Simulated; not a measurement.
**C₂H₆FIn (charge +1): geometry relaxation (part 1 of 2)**

System: C₂H₆FIn, charge +1, multiplicity 2.
Method: HF/STO-3G, UHF.

The geometry was optimised with HF/STO-3G.

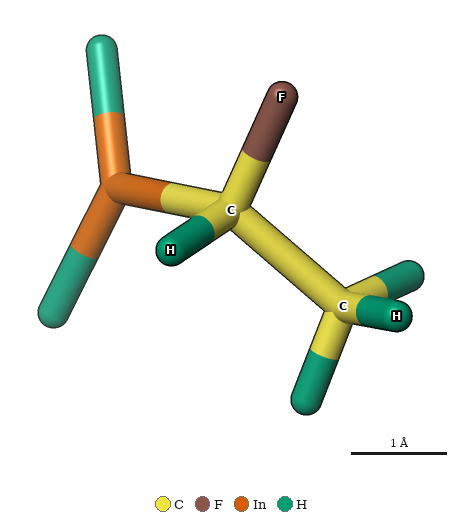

*The starting structure (stick view, seen at a tilt). Sticks mark near contacts.*

Input:
```yaml
crystal:
  periodic: [false, false, false]
  atoms:
    - {symbol: C, position_ang: [-0.010074, 1.130010, -0.726210]}
    - {symbol: C, position_ang: [0.484414, 0.219596, 0.439855]}
    - {symbol: F, position_ang: [0.381001, 0.952309, 1.630022]}
    - {symbol: In, position_ang: [-0.470464, -1.717800, 0.487951]}
    - {symbol: H, position_ang: [0.511164, 2.084584, -0.722214]}
    - {symbol: H, position_ang: [-1.073844, 1.338888, -0.650551]}
    - {symbol: H, position_ang: [0.172388, 0.652615, -1.684664]}
    - {symbol: H, position_ang: [1.560408, 0.074558, 0.257498]}
    - {symbol: H, position_ang: [-1.244446, -2.150559, 1.788603]}
    - {symbol: H, position_ang: [-0.310647, -2.584202, -0.820390]}
basis:
  gaussian:
    orbitals: STO-3G
total_charge: 1
magnetization:
  spin_polarized: true
  initial_magnetization: 1
hamiltonian:
  xc: hf
relax: {}
```

Hardware: 1 thread of Arm Neoverse V2, 112 GiB of memory available, shared host.

Command:
```bash
dft run job.yaml --threads 1 --pin off --max-ram 3480MiB --events-out events.jsonl --progress --plain --runs-dir runs
```

The program's output:
```
The last accepted step is kept in runs//last_step.txt (removed where the run ends without a failure and the disk answers)
Functional definition: HF
  name "HF"
  exchange = exact_x
  correlation = 0
697 factors; integrals over basis functions are off by at most 2.0e-5 eV
mean field evaluation 1: about -159427.0220 eV, gradient 1.9e1 eV
mean field evaluation 2: about -159427.1415 eV, gradient 1.9e1 eV
mean field evaluation 4: about -159430.6990 eV, gradient 2.0e0 eV
mean field evaluation 8: about -159430.8209 eV, gradient 1.4e-1 eV
mean field evaluation 16: about -159423.0644 eV, gradient 2.1e1 eV
mean field evaluation 32: about -159425.0030 eV, gradient 1.2e1 eV
mean field -159430.81987143 eV, -5858.9745641840 hartree, gradient 1.5e-5 eV, S^2 0.759568; 0 other end points of the search recorded, 0 dependent functions left out
the calculation of the forces begins
reference -159430.81987143 eV, -5858.9745641840 hartree; 38, 37 occupied and 10, 11 virtual orbitals, 697 factors
relax step   1: F+E_penalty+E_count = -159430.81987143 eV  Δ(F+E_penalty+E_count) = +0.000e0 eV  max|allowed force component| = 5.674e0 eV/Å  Δτ_max = 0.0000 Å  (91 SCF iters, accepted)
these checks for a lower state are left out or cut short: starts, cluster_reference, orbital_swaps, neighbouring_geometries, increment
697 factors; integrals over basis functions are off by at most 2.5e-5 eV
mean field -159431.66684503 eV, -5859.0056898897 hartree, gradient 1.7e-5 eV, S^2 0.758631; 0 other end points of the search recorded, 0 dependent functions left out
[... from here on the field's lines of each further geometry are left out, up to the last ...]
relax step   2: F+E_penalty+E_count = -159431.66684503 eV  Δ(F+E_penalty+E_count) = -8.470e-1 eV  max|allowed force component| = 1.701e0 eV/Å  Δτ_max = 0.1995 Å  (38 SCF iters, accepted)
relax step   3: F+E_penalty+E_count = -159431.85507172 eV  Δ(F+E_penalty+E_count) = -1.882e-1 eV  max|allowed force component| = 1.121e0 eV/Å  Δτ_max = 0.1533 Å  (37 SCF iters, accepted)
relax step   4: F+E_penalty+E_count = -159431.88502476 eV  Δ(F+E_penalty+E_count) = -2.995e-2 eV  max|allowed force component| = 5.512e-1 eV/Å  Δτ_max = 0.1007 Å  (30 SCF iters, accepted)
relax step   5: F+E_penalty+E_count = -159431.89342104 eV  Δ(F+E_penalty+E_count) = -8.396e-3 eV  max|allowed force component| = 2.934e-1 eV/Å  Δτ_max = 0.0355 Å  (30 SCF iters, accepted)
relax step   6: F+E_penalty+E_count = -159431.89511406 eV  Δ(F+E_penalty+E_count) = -1.693e-3 eV  max|allowed force component| = 8.931e-2 eV/Å  Δτ_max = 0.0174 Å  (29 SCF iters, accepted)
relax step   7: F+E_penalty+E_count = -159431.89556877 eV  Δ(F+E_penalty+E_count) = -4.547e-4 eV  max|allowed force component| = 2.593e-2 eV/Å  Δτ_max = 0.0194 Å  (29 SCF iters, accepted)
relax step   8: F+E_penalty+E_count = -159431.89624253 eV  Δ(F+E_penalty+E_count) = -6.738e-4 eV  max|allowed force component| = 1.920e-2 eV/Å  Δτ_max = 0.0500 Å  (29 SCF iters, accepted)
relax step   9: F+E_penalty+E_count = -159431.89489283 eV  Δ(F+E_penalty+E_count) = +1.350e-3 eV  max|allowed force component| = 2.018e-1 eV/Å  Δτ_max = 0.1962 Å  (34 SCF iters, rejected (line search))
relax step  10: F+E_penalty+E_count = -159431.89682920 eV  Δ(F+E_penalty+E_count) = -5.867e-4 eV  max|allowed force component| = 8.087e-2 eV/Å  Δτ_max = 0.0626 Å  (29 SCF iters, accepted)
relax step  11: F+E_penalty+E_count = -159431.89751479 eV  Δ(F+E_penalty+E_count) = -6.856e-4 eV  max|allowed force component| = 6.998e-2 eV/Å  Δτ_max = 0.0978 Å  (36 SCF iters, accepted)
relax step  12: F+E_penalty+E_count = -159431.89343613 eV  Δ(F+E_penalty+E_count) = +4.079e-3 eV  max|allowed force component| = 2.405e-1 eV/Å  Δτ_max = 0.1366 Å  (35 SCF iters, rejected (line search))
relax step  13: F+E_penalty+E_count = -159431.89908438 eV  Δ(F+E_penalty+E_count) = -1.570e-3 eV  max|allowed force component| = 8.224e-2 eV/Å  Δτ_max = 0.0683 Å  (29 SCF iters, accepted)
relax step  14: F+E_penalty+E_count = -159431.90041933 eV  Δ(F+E_penalty+E_count) = -1.335e-3 eV  max|allowed force component| = 4.659e-2 eV/Å  Δτ_max = 0.0750 Å  (30 SCF iters, accepted)
relax step  15: F+E_penalty+E_count = -159431.90171032 eV  Δ(F+E_penalty+E_count) = -1.291e-3 eV  max|allowed force component| = 1.069e-1 eV/Å  Δτ_max = 0.1101 Å  (35 SCF iters, accepted)
relax step  16: F+E_penalty+E_count = -159431.90255034 eV  Δ(F+E_penalty+E_count) = -8.400e-4 eV  max|allowed force component| = 1.048e-1 eV/Å  Δτ_max = 0.0632 Å  (29 SCF iters, accepted)
relax step  17: F+E_penalty+E_count = -159431.90446497 eV  Δ(F+E_penalty+E_count) = -1.915e-3 eV  max|allowed force component| = 1.165e-1 eV/Å  Δτ_max = 0.0752 Å  (29 SCF iters, accepted)
relax step  18: F+E_penalty+E_count = -159431.90862304 eV  Δ(F+E_penalty+E_count) = -4.158e-3 eV  max|allowed force component| = 2.173e-1 eV/Å  Δτ_max = 0.1954 Å  (34 SCF iters, accepted)
relax step  19: F+E_penalty+E_count = -159431.92265038 eV  Δ(F+E_penalty+E_count) = -1.403e-2 eV  max|allowed force component| = 4.323e-1 eV/Å  Δτ_max = 0.1617 Å  (34 SCF iters, accepted)
relax step  20: F+E_penalty+E_count = -159432.01945402 eV  Δ(F+E_penalty+E_count) = -9.680e-2 eV  max|allowed force component| = 5.528e-1 eV/Å  Δτ_max = 0.1952 Å  (33 SCF iters, accepted)
relax step  21: F+E_penalty+E_count = -159432.30637534 eV  Δ(F+E_penalty+E_count) = -2.869e-1 eV  max|allowed force component| = 8.815e-1 eV/Å  Δτ_max = 0.1946 Å  (33 SCF iters, accepted)
relax step  22: F+E_penalty+E_count = -159432.56314692 eV  Δ(F+E_penalty+E_count) = -2.568e-1 eV  max|allowed force component| = 7.718e-1 eV/Å  Δτ_max = 0.1944 Å  (34 SCF iters, accepted)
relax step  23: F+E_penalty+E_count = -159432.74480770 eV  Δ(F+E_penalty+E_count) = -1.817e-1 eV  max|allowed force component| = 8.632e-1 eV/Å  Δτ_max = 0.1932 Å  (32 SCF iters, accepted)
relax step  24: F+E_penalty+E_count = -159432.86374452 eV  Δ(F+E_penalty+E_count) = -1.189e-1 eV  max|allowed force component| = 6.008e-1 eV/Å  Δτ_max = 0.2000 Å  (32 SCF iters, accepted)
relax step  25: F+E_penalty+E_count = -159432.94496859 eV  Δ(F+E_penalty+E_count) = -8.122e-2 eV  max|allowed force component| = 9.208e-1 eV/Å  Δτ_max = 0.1957 Å  (32 SCF iters, accepted)
relax step  26: F+E_penalty+E_count = -159432.99616474 eV  Δ(F+E_penalty+E_count) = -5.120e-2 eV  max|allowed force component| = 6.496e-1 eV/Å  Δτ_max = 0.1920 Å  (32 SCF iters, accepted)
relax step  27: F+E_penalty+E_count = -159432.98692809 eV  Δ(F+E_penalty+E_count) = +9.237e-3 eV  max|allowed force component| = 9.699e-1 eV/Å  Δτ_max = 0.2000 Å  (31 SCF iters, rejected (line search))
relax step  28: F+E_penalty+E_count = -159433.02122834 eV  Δ(F+E_penalty+E_count) = -2.506e-2 eV  max|allowed force component| = 9.146e-2 eV/Å  Δτ_max = 0.0979 Å  (33 SCF iters, accepted)
relax step  29: F+E_penalty+E_count = -159433.02867308 eV  Δ(F+E_penalty+E_count) = -7.445e-3 eV  max|allowed force component| = 1.444e-1 eV/Å  Δτ_max = 0.0969 Å  (25 SCF iters, accepted)
relax step  30: F+E_penalty+E_count = -159433.03543297 eV  Δ(F+E_penalty+E_count) = -6.760e-3 eV  max|allowed force component| = 3.427e-1 eV/Å  Δτ_max = 0.1462 Å  (32 SCF iters, accepted)
relax step  31: F+E_penalty+E_count = -159433.04354004 eV  Δ(F+E_penalty+E_count) = -8.107e-3 eV  max|allowed force component| = 3.584e-1 eV/Å  Δτ_max = 0.0735 Å  (25 SCF iters, accepted)
relax step  32: F+E_penalty+E_count = -159433.04751702 eV  Δ(F+E_penalty+E_count) = -3.977e-3 eV  max|allowed force component| = 1.799e-1 eV/Å  Δτ_max = 0.1796 Å  (32 SCF iters, accepted)
relax step  33: F+E_penalty+E_count = -159433.06434991 eV  Δ(F+E_penalty+E_count) = -1.683e-2 eV  max|allowed force component| = 9.098e-2 eV/Å  Δτ_max = 0.1197 Å  (32 SCF iters, accepted)
relax step  34: F+E_penalty+E_count = -159433.06113584 eV  Δ(F+E_penalty+E_count) = +3.214e-3 eV  max|allowed force component| = 3.323e-1 eV/Å  Δτ_max = 0.1384 Å  (32 SCF iters, rejected (line search))
relax step  35: F+E_penalty+E_count = -159433.06719831 eV  Δ(F+E_penalty+E_count) = -2.848e-3 eV  max|allowed force component| = 5.990e-2 eV/Å  Δτ_max = 0.0690 Å  (25 SCF iters, accepted)
relax step  36: F+E_penalty+E_count = -159433.06788302 eV  Δ(F+E_penalty+E_count) = -6.847e-4 eV  max|allowed force component| = 1.085e-1 eV/Å  Δτ_max = 0.0778 Å  (25 SCF iters, accepted)
relax step  37: F+E_penalty+E_count = -159433.06505262 eV  Δ(F+E_penalty+E_count) = +2.830e-3 eV  max|allowed force component| = 1.503e-1 eV/Å  Δτ_max = 0.0358 Å  (27 SCF iters, rejected (line search))
relax step  38: F+E_penalty+E_count = -159433.06835945 eV  Δ(F+E_penalty+E_count) = -4.764e-4 eV  max|allowed force component| = 6.190e-2 eV/Å  Δτ_max = 0.0179 Å  (27 SCF iters, accepted)
relax step  39: F+E_penalty+E_count = -159433.06881049 eV  Δ(F+E_penalty+E_count) = -4.510e-4 eV  max|allowed force component| = 3.303e-2 eV/Å  Δτ_max = 0.0381 Å  (26 SCF iters, accepted)
relax step  40: F+E_penalty+E_count = -159433.06902558 eV  Δ(F+E_penalty+E_count) = -2.151e-4 eV  max|allowed force component| = 2.842e-2 eV/Å  Δτ_max = 0.0244 Å  (27 SCF iters, accepted)
relax step  41: F+E_penalty+E_count = -159433.06918763 eV  Δ(F+E_penalty+E_count) = -1.620e-4 eV  max|allowed force component| = 9.079e-3 eV/Å  Δτ_max = 0.0138 Å  (27 SCF iters, accepted)
relax step  42: F+E_penalty+E_count = -159433.06924076 eV  Δ(F+E_penalty+E_count) = -5.313e-5 eV  max|allowed force component| = 1.363e-2 eV/Å  Δτ_max = 0.0256 Å  (27 SCF iters, accepted)
relax step  43: F+E_penalty+E_count = -159433.06927386 eV  Δ(F+E_penalty+E_count) = -3.310e-5 eV  max|allowed force component| = 2.015e-2 eV/Å  Δτ_max = 0.0412 Å  (27 SCF iters, accepted)
relax step  44: F+E_penalty+E_count = -159433.06878101 eV  Δ(F+E_penalty+E_count) = +4.929e-4 eV  max|allowed force component| = 8.323e-2 eV/Å  Δτ_max = 0.0643 Å  (25 SCF iters, rejected (line search))
relax step  45: F+E_penalty+E_count = -159433.06937977 eV  Δ(F+E_penalty+E_count) = -1.059e-4 eV  max|allowed force component| = 1.317e-2 eV/Å  Δτ_max = 0.0079 Å  (27 SCF iters, accepted)
relax step  46: F+E_penalty+E_count = -159433.06941833 eV  Δ(F+E_penalty+E_count) = -3.855e-5 eV  max|allowed force component| = 1.251e-2 eV/Å  Δτ_max = 0.0166 Å  (27 SCF iters, accepted)
relax step  47: F+E_penalty+E_count = -159433.06947676 eV  Δ(F+E_penalty+E_count) = -5.843e-5 eV  max|allowed force component| = 1.670e-2 eV/Å  Δτ_max = 0.0366 Å  (27 SCF iters, accepted)
relax step  48: F+E_penalty+E_count = -159433.06950547 eV  Δ(F+E_penalty+E_count) = -2.871e-5 eV  max|allowed force component| = 1.918e-2 eV/Å  Δτ_max = 0.0166 Å  (27 SCF iters, accepted)
relax step  49: F+E_penalty+E_count = -159433.06956048 eV  Δ(F+E_penalty+E_count) = -5.501e-5 eV  max|allowed force component| = 2.040e-2 eV/Å  Δτ_max = 0.0309 Å  (27 SCF iters, accepted)
relax step  50: F+E_penalty+E_count = -159433.06960620 eV  Δ(F+E_penalty+E_count) = -4.571e-5 eV  max|allowed force component| = 1.854e-2 eV/Å  Δτ_max = 0.0307 Å  (27 SCF iters, accepted)
relax step  51: F+E_penalty+E_count = -159433.06959690 eV  Δ(F+E_penalty+E_count) = +9.294e-6 eV  max|allowed force component| = 2.028e-2 eV/Å  Δτ_max = 0.0295 Å  (27 SCF iters, rejected (line search))
relax step  52: F+E_penalty+E_count = -159433.06961698 eV  Δ(F+E_penalty+E_count) = -1.078e-5 eV  max|allowed force component| = 1.337e-2 eV/Å  Δτ_max = 0.0144 Å  (27 SCF iters, accepted)
the calculation of the forces begins
reference -159433.06966507 eV, -5859.0572425755 hartree; 38, 37 occupied and 10, 11 virtual orbitals, 703 factors
relax step  53: F+E_penalty+E_count = -159433.06966507 eV  Δ(F+E_penalty+E_count) = -4.810e-5 eV  max|allowed force component| = 6.413e-3 eV/Å  Δτ_max = 0.0281 Å  (27 SCF iters, accepted)
703 factors; integrals over basis functions are off by at most 2.8e-5 eV
mean field evaluation 448: about -159432.9005 eV, gradient 3.8e0 eV
```

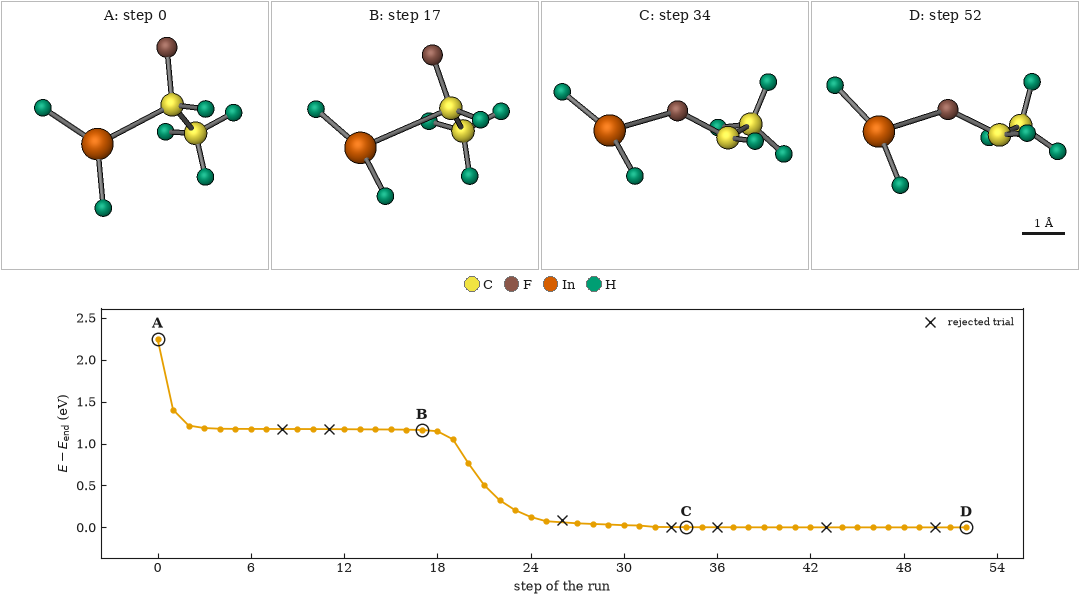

*Frames of the relaxation (ball-and-stick view, seen at a tilt) above the curves, on which the letters mark them (the first geometry is step 0 here and step 1 in the log).*

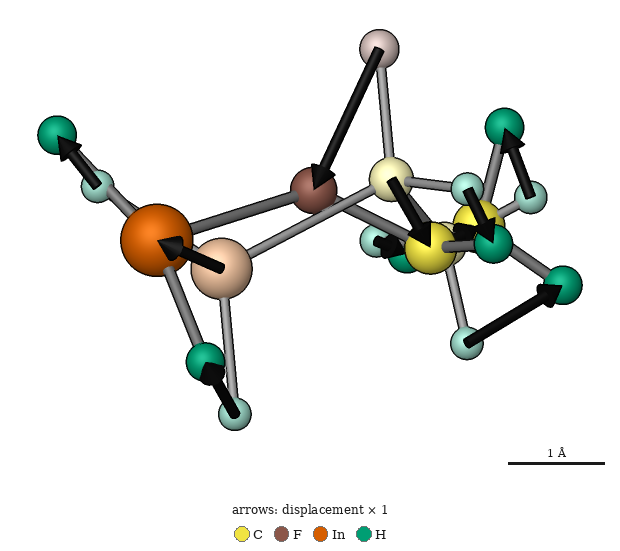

*Start (faint) and end (solid) with the displacements as black arrows, at true length (ball-and-stick view, seen at a tilt). The two geometries are laid on each other by the best rigid fit.*

After 52 geometry steps the energy has fallen by 2.250 eV. Largest force component: 5.7 eV/Å at the start, 0.0064 eV/Å at the end. The line search rejected the trial steps at points 8, 11, 26, 33, 36, 43, 50 (counted from 0) and went back. F3 moves most after the best rigid fit: 1.68 Å. By element the largest moves are F 1.68 Å, H 1.34 Å, In 0.86 Å, C 0.85 Å. Distances before and after: C2–In4 2.160 → 3.197 Å, F3–In4 3.026 → 2.057 Å, C1–C2 1.560 → 1.520 Å, C2–H8 1.101 → 1.097 Å. New bonds form: F3–In4 (3.03 → 2.06 Å). Bonds break: C2–In4 (2.16 → 3.20 Å). Among the angles that change: H9–In4–H10 125.7° → 155.3°, C1–C2–H8 105.2° → 122.4°, C1–C2–F3 107.8° → 114.3°. (Atoms are counted from 1 in the order of the input.)

```
mean field -159433.06966507 eV, -5859.0572425755 hartree, gradient 1.7e-5 eV, S^2 0.759390; 1 other end points of the search recorded, 0 dependent functions left out
the calculation of the forces begins
reference -159433.06966507 eV, -5859.0572425755 hartree; 38, 37 occupied and 10, 11 virtual orbitals, 703 factors
Total energy: -159433.06966507 eV, -5859.0572425755 hartree
Atom 0 at     0.035198     1.592635    -0.850537 Å, force    -0.001352    -0.004365     0.005492 eV/Å
Atom 1 at     0.613071     0.277332    -0.353645 Å, force     0.004599     0.004882    -0.001746 eV/Å
Atom 2 at    -0.121218    -0.320555     0.676410 Å, force    -0.003586    -0.002068     0.001473 eV/Å
Atom 3 at    -0.591571    -2.261051     1.170921 Å, force     0.003670     0.000067    -0.002970 eV/Å
Atom 4 at     0.122156     2.366908    -0.088419 Å, force    -0.001539    -0.003900    -0.006181 eV/Å
Atom 5 at    -1.011509     1.476860    -1.121698 Å, force     0.006413     0.000817     0.002420 eV/Å
Atom 6 at     0.598032     1.900041    -1.728252 Å, force    -0.000238    -0.000464     0.002584 eV/Å
Atom 7 at     1.689345     0.126493    -0.206030 Å, force    -0.005150     0.001931    -0.003067 eV/Å
Atom 8 at    -1.647472    -2.074026     2.325638 Å, force     0.001672    -0.000689    -0.002259 eV/Å
Atom 9 at     0.313867    -3.084638     0.175512 Å, force    -0.004490     0.003788     0.004253 eV/Å
Dipole moment:     0.174875     0.191624    -0.113395 e Å
```

Trajectory as extended XYZ (Å, eV, eV/Å), 22 of the 53 frames kept, from step=1 to step=53:
```
10
Properties=species:S:1:pos:R:3:forces:R:3 step=1 energy=-159430.81987
C    -0.0101    1.1300   -0.7262   -1.3723  -0.8824  -0.5248
C     0.4844    0.2196    0.4399    1.6330   5.6736   1.4705
F     0.3810    0.9523    1.6300   -0.3428  -2.4981  -1.9590
In   -0.4705   -1.7178    0.4880   -1.0665  -2.0983   0.2337
H     0.5112    2.0846   -0.7222    0.3579  -0.0679   0.4106
H    -1.0738    1.3389   -0.6506   -0.0725   0.0652   0.0373
H     0.1724    0.6526   -1.6847    0.1021  -0.0928  -0.0068
H     1.5604    0.0746    0.2575    0.2109  -1.3077   0.3179
H    -1.2444   -2.1506    1.7886    0.0947   0.6337   0.4468
H    -0.3106   -2.5842   -0.8204    0.4554   0.5749  -0.4262
```

The run behind this (10 atoms in its input) took 1.9 min of wall time on one thread of Arm Neoverse V2. The machine was shared, so the time is rough. The program was a development build.
